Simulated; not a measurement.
# Ga2Hg: structure types compared, part 2 of 4

Which of 2 starting structures gives the lowest energy for Ga2Hg? Each is relaxed alike.

DFT PBE, scalar-relativistic, plane waves, PAW.

### Step 4. Relaxing cell and atoms (candidate A)

input.yaml

```yaml
crystal:
  lattice:
    - [4.5351566992, 0.0, 0.0]
    - [-2.2675783496, 3.9275609117, 0.0]
    - [0.0, 0.0, 3.7614229215]
  atoms:
    - { symbol: Ga, position: [0.3333333333, 0.6666666667, 0.5] }
    - { symbol: Ga, position: [0.6666666667, 0.3333333333, 0.5] }
    - { symbol: Hg, position: [0.0, 0.0, 0.0] }
basis:
  ecutwfc: 420
kpoints:
  mp_grid: { grid: [12, 12, 12] }
hamiltonian:
  xc: pbe
scf:
  occupations: { method: gaussian, width: 0.1 }
output:
  forces: true
  stress: true
  eigenvalues: true
relax:
  adjacent_minimum: "off"
  f_tol: 0.01
  max_steps: 80
  cell: { stress_tol: 0.05 }
```

On the command line:

```bash
dft run input.yaml --threads 1 --pin off --max-ram 2560MiB --backend cpu --events-out ev --progress --plain --runs-dir out
```

Output:

```text
Warning: RAYON_NUM_THREADS=1 ignored (pool sized by the plan → 1); use --threads N
Engine: dft, x86_64-unknown-linux-gnu
Pseudopotentials: kind: paw
Pseudopotential: Ga, paw, valence charge 13, recommended cutoff 420 eV (normal), Ga.paw
Pseudopotential: Hg, paw, valence charge 20, recommended cutoff 420 eV (normal), Hg.paw
Functional definition: PBE
  parameter kappa = 0.804
  parameter beta = 0.06672455060314922
  exchange = pbe_x(kappa = kappa, mu = beta*pi^2/3)
  correlation = pbe_c(beta = beta)
Crystal: 3 atoms, lattice volume = 66.999 Å³
Basis set: ecut = 420 eV, 1303 PW (Γ), exchange–correlation on 64×64×54 points (8 copies of the dense FFT grid, shifted against one another)
Bands: 28, of which v1, the nominal top of the filled ones, is band 23 counted from 1 (22 counted from 0)
Symmetry: 24 space group operations
Space group: P6/mmm (ITA 191), of the structure as read, at distance tolerance 4.1e-5 Å
k-points: 133 of 1728
Non-local potential: Ga, projectors of the file, l = 0: 2, l = 1: 2, l = 2: 3, l = 3: 1
Non-local potential: Hg, projectors of the file, l = 0: 3, l = 1: 2, l = 2: 2, l = 3: 1
PAW form: soft (Blöchl's): semilocal exchange-correlation on the pseudo side does not see the compensation charge
PAW one-centre angular grid: Ga, 590 points (default); XC on 64 Gauss nodes
PAW one-centre angular grid: Hg, 590 points (default); XC on 64 Gauss nodes
Initial density: superposition of atomic densities (neutral atoms: chi_scale 0, normalization atom), corrected by the library's trained network
Initial wavefunctions: pseudopotential atomic-orbital guess
Functional: x = pbe(κ = 0.804, μ = 0.2195149727645171), c = pbe(β = 0.06672455060314922)
SCF iter   1: F=—  HF=-21379.205376 eV  |F-HF|=—  |Δ(HF+E_count)|=         —  Δρ=1.75e-3  dr2=2.32e-3  ethr=1.77e-3  ⟨swp⟩=5.4  Hψ=13671  notcnv=0
preconditioner: auto → Kerker (q_TF=auto, 2.563 Å⁻¹)  [metal: Δε(μ)=0.002 eV  Ē_g=14.165 eV  σ=0.100 eV  W_gap=0.01  n_scr=20 (ndim 8)  ℏωp=28.0 eV  f_vac=0.000  D(μ)=1.22/eV (n_scr^D=8)]
SCF iter   2: F=—  HF=-21379.205965 eV  |F-HF|=—  |Δ(HF+E_count)|=   5.90e-4  Δρ=1.05e-3  dr2=9.28e-4  ethr=5.05e-6  ⟨swp⟩=2.0  Hψ=6638  notcnv=0
SCF iter   3: F=—  HF=-21379.205905 eV  |F-HF|=—  |Δ(HF+E_count)|=   6.07e-5  Δρ=2.69e-4  dr2=9.80e-5  ethr=2.02e-6  ⟨swp⟩=2.0  Hψ=4636  notcnv=0
SCF iter   4: F=—  HF=-21379.205896 eV  |F-HF|=—  |Δ(HF+E_count)|=   8.69e-6  Δρ=1.16e-4  dr2=1.04e-5  ethr=2.13e-7  ⟨swp⟩=2.0  Hψ=4760  notcnv=0
SCF iter   5: F=—  HF=-21379.205897 eV  |F-HF|=—  |Δ(HF+E_count)|=   1.26e-6  Δρ=6.52e-5  dr2=1.79e-6  ethr=2.27e-8  ⟨swp⟩=2.0  Hψ=6150  notcnv=0
SCF iter   6: F=—  HF=-21379.205896 eV  |F-HF|=—  |Δ(HF+E_count)|=   1.58e-6  Δρ=2.46e-5  dr2=4.78e-7  ethr=3.90e-9  ⟨swp⟩=2.0  Hψ=6110  notcnv=0
SCF iter   7: F=-21379.205896 eV  HF=-21379.205896 eV  |F-HF|=1.30e-8  |Δ(HF+E_count)|=   1.08e-7  Δρ=5.45e-6  dr2=4.45e-8  ethr=2.17e-10  ⟨swp⟩=4.9  Hψ=15649  notcnv=0
SCF 1 converged in 7 iterations: F = -21379.205896 eV  dr2 = 4.45e-8
relax step   1: F+E_penalty+E_count = -21379.20589583 eV  Δ(F+E_penalty+E_count) = +0.000e0 eV  max|allowed force component| = 1.110e-16 eV/Å  Δτ_max = 0.0000 Å  P = +0.330 GPa  Ω = 66.999 Å³  (7 SCF iters, dr2 threshold 1.00e-7 eV, accepted)
Crystal: 3 atoms, lattice volume = 67.417 Å³
Initial density: handed on by an earlier stage of this run
Initial wavefunctions: those handed on with the density
iter 1 solved again at ethr=2.55e-7 eV; its pass at ethr=3.10e-3 eV (dr2=1.17e-4 eV) is discarded
SCF iter   1: F=—  HF=-21379.206396 eV  |F-HF|=—  |Δ(HF+E_count)|=         —  Δρ=3.57e-4  dr2=1.85e-4  ethr=2.55e-7  ⟨swp⟩=2.0  Hψ=17422  notcnv=0
preconditioner: auto → Kerker (q_TF=auto, 2.560 Å⁻¹)  [metal: Δε(μ)=0.006 eV  Ē_g=14.151 eV  σ=0.100 eV  W_gap=0.03  n_scr=20 (ndim 8)  ℏωp=27.9 eV  f_vac=0.000  D(μ)=1.24/eV (n_scr^D=8)]
SCF iter   2: F=—  HF=-21379.206364 eV  |F-HF|=—  |Δ(HF+E_count)|=   3.26e-5  Δρ=1.97e-4  dr2=6.36e-5  ethr=2.55e-7  ⟨swp⟩=2.0  Hψ=4252  notcnv=0
SCF iter   3: F=—  HF=-21379.206344 eV  |F-HF|=—  |Δ(HF+E_count)|=   1.91e-5  Δρ=5.45e-5  dr2=3.94e-6  ethr=1.38e-7  ⟨swp⟩=2.0  Hψ=4602  notcnv=0
SCF iter   4: F=-21379.206343 eV  HF=-21379.206343 eV  |F-HF|=7.39e-8  |Δ(HF+E_count)|=   9.69e-7  Δρ=1.30e-5  dr2=1.28e-7  ethr=6.52e-10  ⟨swp⟩=3.1  Hψ=15168  notcnv=0
SCF 2 converged in 4 iterations: F = -21379.206343 eV  dr2 = 1.28e-7
relax step   2: F+E_penalty+E_count = -21379.20634336 eV  Δ(F+E_penalty+E_count) = -4.475e-4 eV  max|allowed force component| = 1.203e-16 eV/Å  Δτ_max = 0.0000 Å  P = +0.082 GPa  Ω = 67.417 Å³  energy of the carried Pulay correction = -1.131e-4 eV  (4 SCF iters, dr2 threshold 3.00e-7 eV, accepted)
Crystal: 3 atoms, lattice volume = 67.544 Å³
iter 1 solved again at ethr=7.18e-8 eV; its pass at ethr=3.10e-3 eV (dr2=3.30e-5 eV) is discarded
SCF iter   1: F=—  HF=-21379.206397 eV  |F-HF|=—  |Δ(HF+E_count)|=         —  Δρ=1.47e-4  dr2=3.04e-5  ethr=7.18e-8  ⟨swp⟩=2.0  Hψ=17430  notcnv=0
preconditioner: auto → Kerker (q_TF=auto, 2.559 Å⁻¹)  [metal: Δε(μ)=0.023 eV  Ē_g=14.141 eV  σ=0.100 eV  W_gap=0.13  n_scr=20 (ndim 8)  ℏωp=27.9 eV  f_vac=0.000  D(μ)=1.27/eV (n_scr^D=8)]
SCF iter   2: F=—  HF=-21379.206397 eV  |F-HF|=—  |Δ(HF+E_count)|=   1.13e-7  Δρ=9.07e-5  dr2=1.23e-5  ethr=6.60e-8  ⟨swp⟩=1.0  Hψ=3724  notcnv=0
SCF iter   3: F=—  HF=-21379.206393 eV  |F-HF|=—  |Δ(HF+E_count)|=   3.64e-6  Δρ=2.03e-5  dr2=6.03e-7  ethr=2.67e-8  ⟨swp⟩=2.0  Hψ=4323  notcnv=0
SCF iter   4: F=—  HF=-21379.206393 eV  |F-HF|=—  |Δ(HF+E_count)|=   1.30e-7  Δρ=1.26e-5  dr2=9.45e-8  ethr=1.31e-9  ⟨swp⟩=2.0  Hψ=6242  notcnv=0
SCF iter   5: F=-21379.206393 eV  HF=-21379.206393 eV  |F-HF|=1.16e-9  |Δ(HF+E_count)|=   7.21e-8  Δρ=4.53e-6  dr2=1.50e-8  ethr=8.15e-11  ⟨swp⟩=4.1  Hψ=13058  notcnv=0
SCF 3 converged in 5 iterations: F = -21379.206393 eV  dr2 = 1.50e-8
relax step   3: F+E_penalty+E_count = -21379.20639291 eV  Δ(F+E_penalty+E_count) = -4.955e-5 eV  max|allowed force component| = 2.776e-17 eV/Å  Δτ_max = 0.0000 Å  P = -0.004 GPa  Ω = 67.544 Å³  energy of the carried Pulay correction = -1.466e-4 eV  (5 SCF iters, dr2 threshold 3.75e-8 eV, accepted)
Crystal: 3 atoms, lattice volume = 67.477 Å³
Basis set: ecut = 420 eV, 1327 PW (Γ), exchange–correlation on 64×64×54 points (8 copies of the dense FFT grid, shifted against one another)
iter 1 solved again at ethr=2.38e-7 eV; its pass at ethr=3.10e-3 eV (dr2=1.10e-4 eV) is discarded
SCF iter   1: F=—  HF=-21379.206498 eV  |F-HF|=—  |Δ(HF+E_count)|=         —  Δρ=1.70e-4  dr2=2.65e-5  ethr=2.38e-7  ⟨swp⟩=2.0  Hψ=17572  notcnv=0
preconditioner: auto → Kerker (q_TF=auto, 2.560 Å⁻¹)  [metal: Δε(μ)=0.032 eV  Ē_g=14.141 eV  σ=0.100 eV  W_gap=0.18  n_scr=20 (ndim 8)  ℏωp=27.9 eV  f_vac=0.000  D(μ)=1.31/eV (n_scr^D=8)]
SCF iter   2: F=—  HF=-21379.206503 eV  |F-HF|=—  |Δ(HF+E_count)|=   4.73e-6  Δρ=1.07e-4  dr2=1.24e-5  ethr=5.77e-8  ⟨swp⟩=1.0  Hψ=3724  notcnv=0
SCF iter   3: F=—  HF=-21379.206496 eV  |F-HF|=—  |Δ(HF+E_count)|=   6.23e-6  Δρ=4.50e-5  dr2=1.50e-6  ethr=2.69e-8  ⟨swp⟩=2.0  Hψ=6222  notcnv=0
SCF iter   4: F=—  HF=-21379.206495 eV  |F-HF|=—  |Δ(HF+E_count)|=   1.50e-6  Δρ=1.53e-5  dr2=2.97e-7  ethr=3.26e-9  ⟨swp⟩=2.0  Hψ=6153  notcnv=0
SCF iter   5: F=—  HF=-21379.206495 eV  |F-HF|=—  |Δ(HF+E_count)|=   4.19e-8  Δρ=6.99e-6  dr2=4.24e-8  ethr=6.45e-10  ⟨swp⟩=2.0  Hψ=4628  notcnv=0
SCF iter   6: F=-21379.206495 eV  HF=-21379.206495 eV  |F-HF|=7.82e-10  |Δ(HF+E_count)|=   2.48e-9  Δρ=1.85e-6  dr2=3.63e-9  ethr=1.73e-11  ⟨swp⟩=3.0  Hψ=15139  notcnv=0
SCF 4 converged in 6 iterations: F = -21379.206495 eV  dr2 = 3.63e-9
relax step   4: F+E_penalty+E_count = -21379.20649493 eV  Δ(F+E_penalty+E_count) = -1.020e-4 eV  max|allowed force component| = 1.419e-16 eV/Å  Δτ_max = 0.0000 Å  P = -0.002 GPa  Ω = 67.477 Å³  energy of the carried Pulay correction = -1.269e-4 eV  (6 SCF iters, dr2 threshold 7.96e-9 eV, accepted)
Crystal: 3 atoms, lattice volume = 67.423 Å³
iter 1 solved again at ethr=1.37e-7 eV; its pass at ethr=3.10e-3 eV (dr2=6.32e-5 eV) is discarded
SCF iter   1: F=—  HF=-21379.206537 eV  |F-HF|=—  |Δ(HF+E_count)|=         —  Δρ=1.27e-4  dr2=1.46e-5  ethr=1.37e-7  ⟨swp⟩=2.1  Hψ=17578  notcnv=0
preconditioner: auto → Kerker (q_TF=auto, 2.560 Å⁻¹)  [metal: Δε(μ)=0.029 eV  Ē_g=14.140 eV  σ=0.100 eV  W_gap=0.16  n_scr=20 (ndim 8)  ℏωp=27.9 eV  f_vac=0.000  D(μ)=1.35/eV (n_scr^D=8)]
SCF iter   2: F=—  HF=-21379.206544 eV  |F-HF|=—  |Δ(HF+E_count)|=   7.73e-6  Δρ=7.98e-5  dr2=6.68e-6  ethr=3.17e-8  ⟨swp⟩=1.0  Hψ=3764  notcnv=0
SCF iter   3: F=—  HF=-21379.206537 eV  |F-HF|=—  |Δ(HF+E_count)|=   6.96e-6  Δρ=3.28e-5  dr2=8.27e-7  ethr=1.45e-8  ⟨swp⟩=2.0  Hψ=6219  notcnv=0
SCF iter   4: F=—  HF=-21379.206536 eV  |F-HF|=—  |Δ(HF+E_count)|=   1.80e-6  Δρ=1.13e-5  dr2=1.73e-7  ethr=1.80e-9  ⟨swp⟩=2.0  Hψ=6175  notcnv=0
SCF iter   5: F=—  HF=-21379.206535 eV  |F-HF|=—  |Δ(HF+E_count)|=   2.82e-8  Δρ=5.34e-6  dr2=2.50e-8  ethr=3.75e-10  ⟨swp⟩=2.0  Hψ=4627  notcnv=0
SCF iter   6: F=—  HF=-21379.206535 eV  |F-HF|=—  |Δ(HF+E_count)|=   1.35e-9  Δρ=1.46e-6  dr2=2.13e-9  ethr=5.44e-11  ⟨swp⟩=2.2  Hψ=6057  notcnv=0
SCF iter   7: F=—  HF=-21379.206535 eV  |F-HF|=—  |Δ(HF+E_count)|=  1.31e-10  Δρ=3.90e-7  dr2=1.63e-10  ethr=4.63e-12  ⟨swp⟩=3.0  Hψ=6468  notcnv=0
SCF iter   8: F=-21379.206535 eV  HF=-21379.206535 eV  |F-HF|=7.28e-12  |Δ(HF+E_count)|=  2.91e-11  Δρ=1.22e-7  dr2=1.55e-11  ethr=1.00e-12  ⟨swp⟩=5.9  Hψ=17315  notcnv=0
SCF 5 converged in 8 iterations: F = -21379.206535 eV  dr2 = 1.55e-11
relax step   5: F+E_penalty+E_count = -21379.20653548 eV  Δ(F+E_penalty+E_count) = -4.055e-5 eV  max|allowed force component| = 4.009e-17 eV/Å  Δτ_max = 0.0000 Å  P = +0.001 GPa  Ω = 67.423 Å³  energy of the carried Pulay correction = -1.110e-4 eV  (8 SCF iters, accepted)
Basis set: ecut = 420 eV, 1327 PW (Γ), exchange–correlation on 64×64×50 points (8 copies of the dense FFT grid, shifted against one another)
Initial wavefunctions: pseudopotential atomic-orbital guess (no wavefunctions were taken with the density)
iter 1 solved again at ethr=1.56e-8 eV; its pass at ethr=3.10e-3 eV (dr2=7.17e-6 eV) is discarded
SCF iter   1: F=—  HF=-21379.206396 eV  |F-HF|=—  |Δ(HF+E_count)|=         —  Δρ=2.18e-4  dr2=6.94e-7  ethr=1.56e-8  ⟨swp⟩=3.3  Hψ=24616  notcnv=0
SCF iter   2: F=—  HF=-21379.206581 eV  |F-HF|=—  |Δ(HF+E_count)|=   1.85e-4  Δρ=1.11e-4  dr2=1.89e-7  ethr=1.51e-9  ⟨swp⟩=1.0  Hψ=3730  notcnv=0
SCF iter   3: F=—  HF=-21379.206645 eV  |F-HF|=—  |Δ(HF+E_count)|=   6.31e-5  Δρ=5.44e-6  dr2=2.84e-9  ethr=4.11e-10  ⟨swp⟩=2.7  Hψ=6136  notcnv=0
SCF iter   4: F=—  HF=-21379.206645 eV  |F-HF|=—  |Δ(HF+E_count)|=   9.74e-8  Δρ=8.15e-7  dr2=2.10e-10  ethr=6.17e-12  ⟨swp⟩=2.0  Hψ=6253  notcnv=0
SCF iter   5: F=-21379.206645 eV  HF=-21379.206645 eV  |F-HF|=1.46e-11  |Δ(HF+E_count)|=   1.02e-9  Δρ=1.69e-7  dr2=1.84e-11  ethr=1.00e-12  ⟨swp⟩=5.5  Hψ=16579  notcnv=0
SCF 6 converged in 5 iterations: F = -21379.206645 eV  dr2 = 1.84e-11
relax step   6: F+E_penalty+E_count = -21379.20664465 eV  Δ(F+E_penalty+E_count) = -1.092e-4 eV  max|allowed force component| = 3.701e-17 eV/Å  Δτ_max = 0.0000 Å  P = -0.001 GPa  Ω = 67.423 Å³  stress off target by 6.74e-3 GPa  SCF on the basis re-selected at this cell (its energy is not comparable with the rows above)  (5 SCF iters)
basis re-selected at this cell: Δ(F+E_penalty+E_count) = -1.092e-4 eV, ΔP = -0.001 GPa vs the last step (what re-selecting the basis moved, of the pressure what is left beyond the Pulay correction that the steps carried, after the strain that the cell walked since its last selection, with what the two solves' SCF thresholds leave and, on support functions, any second-order correction that the steps lacked; it is no measure of the basis error at this ecutwfc). The dense FFT grid was sized anew with the basis: this SCF ran on 32×32×25 points, the steps before it on 32×32×27, so part of this shift can come from that change (see relax.cell in the input reference). This SCF's stress stands 6.74e-3 GPa from its target on what of the cell is left free (relax.cell.stress_tol is 5.00e-2 GPa) and its largest allowed force component is 3.70e-17 eV/Å (relax.f_tol is 1.00e-2 eV/Å): within both
SCF converged after 5 iterations
Free energy (F): -21379.206645 eV
Harris-Foulkes:  -21379.206645 eV  (|F-HF|=1.46e-11)
Internal energy: -21379.199898 eV  (E = F + TS)
E sigma→0 (E₀):  -21379.203271 eV
Entropy (-TS):   -0.006747 eV (-2.249 meV/atom)
Fermi energy:    10.265823 eV
--- Per-component energies (eV) ---
  E_band       = -532.607858
  E_kinetic    = 832.582951
  E_local      = -6487.455556  (includes V_loc(G=0)·N_el)
  E_nonlocal   = 915.810510
  E_hartree    = 2918.541979
  E_xc         = -358.951049
  E_vxc        = -378.132863  (∫ρ·V_xc dr)
  E_paw        = -13915.024993  (= ΣΔE_a)
  E_vpaw       = -1252.497503  (= ΣTr[D̂ρ^β])
  E_aug_tail   = 0.000684  (compensation charges beyond the density's cutoff)
  E_ewald      = -5284.704426
  E_smearing   = -0.006747  (= −TS)
  E_closure    = 0.000000  (closes the sum)
  Σ components = -21379.206645   (vs F -21379.206645, Δ=0.00e0)
--- Forces (eV/Å), atoms counted from 1 ---
  atom   1  Ga     0.00000000    -0.00000000    -0.00000000
  atom   2  Ga    -0.00000000    -0.00000000     0.00000000
  atom   3  Hg    -0.00000000     0.00000000     0.00000000
  max |Σ_I F_I| component: 2.78e-17 eV/Å
--- Stress (GPa, compression-positive) ---
        0.002118      -0.000000       0.000000
       -0.000000       0.002118       0.000000
        0.000000       0.000000      -0.006737
  P = ⅓ Tr σ = -0.0008 GPa (-0.008 kbar)
--- Band table (eV; the first three rows and the last of 133) ---
  k-point 0: bands = ["-104.4948", "-52.9352", "-52.9352", "-52.9314", "-4.7328", "-4.6292", "-4.6292", "-4.6209", "-4.6209", "-4.4982", "-4.4982", "-4.4919", "-4.4870", "-4.4870", "0.4108", "3.3614", "3.4515", "3.4515", "3.7181", "3.7181", "9.5546", "9.9030", "10.7540", "10.7540", "11.4072", "11.8102", "11.8102", "16.5337"]
  k-point 1: bands = ["-104.4948", "-52.9352", "-52.9352", "-52.9315", "-4.7309", "-4.6308", "-4.6308", "-4.6207", "-4.6207", "-4.4983", "-4.4983", "-4.4895", "-4.4874", "-4.4874", "0.4832", "3.3857", "3.4613", "3.4613", "3.6987", "3.6987", "9.3281", "9.6134", "10.7681", "10.7681", "11.7203", "11.9230", "11.9230", "16.9800"]
  k-point 2: bands = ["-104.4948", "-52.9352", "-52.9352", "-52.9319", "-4.7258", "-4.6348", "-4.6348", "-4.6202", "-4.6202", "-4.4987", "-4.4987", "-4.4887", "-4.4887", "-4.4829", "0.6974", "3.4506", "3.4880", "3.4880", "3.6466", "3.6466", "8.2537", "9.7872", "10.8076", "10.8076", "12.1701", "12.2544", "12.2544", "17.0215"]
  k-point 132: bands = ["-104.4948", "-52.9351", "-52.9351", "-52.9334", "-4.7820", "-4.6839", "-4.6802", "-4.6802", "-4.5754", "-4.5754", "-4.4677", "-4.4456", "-4.4456", "-4.3074", "2.7692", "2.7692", "3.5869", "3.5869", "3.8971", "5.9189", "5.9189", "7.3805", "7.4631", "9.0059", "9.0059", "15.8268", "16.1762", "16.1762"]
--- Relaxed structure (5 steps of the walk, 5 accepted, 1 SCFs on fresh bases) ---
  F+E_penalty+E_count = -21379.20664465 eV   max|allowed force component| = 3.701e-17 eV/Å   (the final SCF, on the basis selected at the relaxed cell)
  cell:  # Å, volume = 67.4232 Å³
    - [4.5624026202715315, -3.387070295310946e-33, 0.0]
    - [-2.2812013101357658, 3.9511565714478345, 0.0]
    - [0.0, 0.0, 3.7401690644507997]
  atoms:
    - { symbol: Ga, position: [0.33333333333333326, 0.6666666666666665, 0.5000000000000001] }
    - { symbol: Ga, position: [0.6666666666666666, 0.33333333333333326, 0.5000000000000001] }
    - { symbol: Hg, position: [-6.311673842442232e-35, -1.7707547197357147e-35, 0.0] }
```

It took 61 s on 1 thread of Intel Xeon Platinum 8488C (Sapphire Rapids), shared host; peak memory 0.53 GiB.

The steps of the relaxation:

| step | energy from step 1 (eV/cell) | largest force component (eV/Å) | pressure (GPa) | volume (Å³) |
| --- | --- | --- | --- | --- |
| 1 | 0.0000 | 0.0000 | 0.33 | 67.00 |
| 2 | -0.0004 | 0.0000 | 0.08 | 67.42 |
| 3 | -0.0005 | 0.0000 | 0.00 | 67.54 |
| 4 | -0.0006 | 0.0000 | 0.00 | 67.48 |
| 5 | -0.0006 | 0.0000 | 0.00 | 67.42 |
| 6 | -0.0007 | 0.0000 | 0.00 | 67.42 |

Step 1 is the start. Step 6 repeats the geometry before it on a plane-wave basis chosen anew for that cell, so its energy need not be comparable with the rows above.

|  | before | after | change |
| --- | --- | --- | --- |
| a (Å) | 4.535 | 4.562 | +0.6 % |
| b (Å) | 4.535 | 4.562 | +0.6 % |
| c (Å) | 3.761 | 3.740 | -0.6 % |
| volume (Å³/atom) | 22.33 | 22.47 | +0.6 % |
| shortest distance (Å) | 2.618 | 2.634 | +0.6 % |
| space group (0.01 Å) | P6/mmm | P6/mmm | same |

Forces and stress were held to the start's 24 operations: a distortion of lower symmetry was not tested.

### Step 5. The same system, input altered

Changes to input.yaml since step 4:

```diff
@@ -17,6 +17,8 @@
   occupations: { method: gaussian, width: 0.1 }
+  convergence: { dr2_threshold: 1.0e-14 }
+  max_iter: 50
 output:
   forces: true
+  eigenvalues: true
   stress: true
-  eigenvalues: true
 relax:
```

On the command line:

```bash
dft run input.yaml --threads 1 --pin off --max-ram 2560MiB --backend cpu --events-out ev --progress --plain --runs-dir out
```

Output, shortened:

```text
Warning: RAYON_NUM_THREADS=1 ignored (pool sized by the plan → 1); use --threads N
[...]
[... 4 set-up lines as earlier in the session ...]
[...]
Crystal: 3 atoms, lattice volume = 66.999 Å³
[...]
  F+E_penalty+E_count = -21379.20664377 eV   max|allowed force component| = 1.449e-16 eV/Å   (the final SCF, on the basis selected at the relaxed cell)
  cell:  # Å, volume = 67.4286 Å³
    - [4.561850120476201, 1.7921006853497068e-35, 0.0]
    - [-2.2809250602381006, 3.9506780925894933, 0.0]
    - [0.0, 0.0, 3.7413789503776247]
  atoms:
    - { symbol: Ga, position: [0.33333333333333326, 0.6666666666666665, 0.5] }
    - { symbol: Ga, position: [0.6666666666666666, 0.33333333333333326, 0.5] }
    - { symbol: Hg, position: [-2.2569248786460506e-35, 6.810595075906595e-35, 0.0] }
```

Run time: 93 s. Hardware: 1 thread of Intel Xeon Platinum 8488C (Sapphire Rapids), shared host; peak memory 0.53 GiB.

### Step 6. Checking the result

The run converged and reported no error. That alone doesn't make the input a sound one.

The suspect setting: scf.convergence.dr2_threshold is 1.0e-14. What could go wrong: threshold needlessly tight. Here it did no harm, as the sound run's energy shows (within 1 meV an atom).

The way back: delete scf.convergence.dr2_threshold (the default then holds).

```csv
run,ending,energy change,pressure (GPa),gap (eV),force (eV/Å),cycles,time
step 4,converged,0,0.0,0.00,0.00,-,61 s
altered,converged,0.0 meV/atom,0.0,0.00,0.00,-,93 s
```

The changed convergence setting doesn't alter the result here (within 0.5 meV/atom). Cost: 93 s against 61 s.

### Step 7. Candidate B: cubic Laves (C15) type (Fd-3m, No. 227)

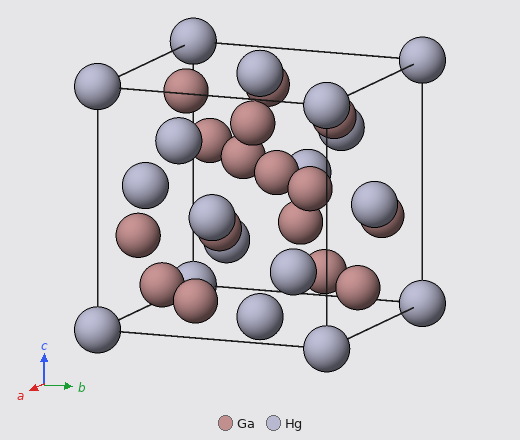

The start of candidate B, seen slightly off an axis (gallium pink, mercury light grey); 1×1×1 cells, with atoms on the faces drawn twice.

```cif
data_structure
_symmetry_space_group_name_H-M 'Fd-3m:1'
_symmetry_Int_Tables_number 227
_cell_length_a 7.8621
_cell_length_b 7.8621
_cell_length_c 7.8621
_cell_angle_alpha 90.000
_cell_angle_beta 90.000
_cell_angle_gamma 90.000
_cell_volume 485.97
loop_
_atom_site_label
_atom_site_type_symbol
_atom_site_symmetry_multiplicity
_atom_site_Wyckoff_symbol
_atom_site_fract_x
_atom_site_fract_y
_atom_site_fract_z
_atom_site_occupancy
Ga1 Ga 16 c 0.12500 0.12500 0.12500 1
Hg1 Hg 8 b 0.00000 0.00000 0.50000 1
```

### Step 8. A first look at the start (candidate B)

input.yaml

```yaml
crystal:
  lattice:
    - [0.0, 3.9310272406, 3.9310272406]
    - [3.9310272406, 0.0, 3.9310272406]
    - [3.9310272406, 3.9310272406, 0.0]
  atoms:
    - { symbol: Ga, position: [0.625, 0.625, 0.625] }
    - { symbol: Ga, position: [0.125, 0.625, 0.625] }
    - { symbol: Ga, position: [0.625, 0.625, 0.125] }
    - { symbol: Ga, position: [0.625, 0.125, 0.625] }
    - { symbol: Hg, position: [0.0, 0.0, 0.0] }
    - { symbol: Hg, position: [0.25, 0.25, 0.25] }
basis:
  ecutwfc: 420
kpoints:
  mp_grid: { grid: [4, 4, 4] }
hamiltonian:
  xc: pbe
scf:
  occupations: { method: gaussian, width: 0.1 }
  lower_state_search: "off"
output:
  forces: true
  stress: true
  eigenvalues: true
```

On the command line:

```bash
dft run input.yaml --threads 1 --pin off --max-ram 2560MiB --backend cpu --events-out ev --progress --plain --runs-dir out
```

Output, shortened:

```text
Warning: RAYON_NUM_THREADS=1 ignored (pool sized by the plan → 1); use --threads N
[...]
[... 4 set-up lines as earlier in the session ...]
[...]
Crystal: 6 atoms, lattice volume = 121.492 Å³
[...]
  atom   3  Ga     0.00000000    -0.00000000    -0.00000000
  atom   4  Ga     0.00000000    -0.00000000    -0.00000000
  atom   5  Hg     0.00000000     0.00000000     0.00000000
  atom   6  Hg    -0.00000000    -0.00000000     0.00000000
[...]
--- Stress (GPa, compression-positive) ---
        3.691390       0.000000       0.000000
       -0.000000       3.691390      -0.000000
        0.000000       0.000000       3.691390
  P = ⅓ Tr σ = 3.6914 GPa (36.914 kbar)
--- Band table (eV; the first three rows and the last of 8) ---
[...]
```

It took 2.9 s on 1 thread of Intel Xeon Platinum 8488C (Sapphire Rapids), shared host; peak memory 0.43 GiB.

From the probe: pressure 3.7 GPa, largest force 0.00 eV/Å, gap on this mesh none (metal). By this gap the next run takes a mesh of 8×8×8.

(Part 2 of 4 ends here.)
